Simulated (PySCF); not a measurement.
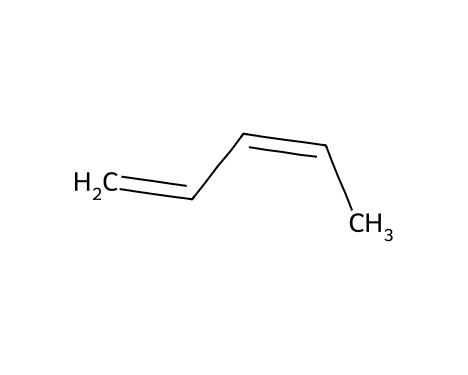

(Drawn from a calculation with PySCF.)

Skeletal drawing of a molecule.

Question: Give its SMILES.

Answer: C=C/C=C\C

Question: Give the formula, hydrogens included.

Answer: C5H8.

The PBE0-D3(BJ)/def2-TZVP geometry optimisation behind this (13 atoms in its input) took 71 s (wall time) on 2 threads of Intel Xeon Platinum 8375C, with a peak memory of 1 GiB. The host was shared, so the time is rough.
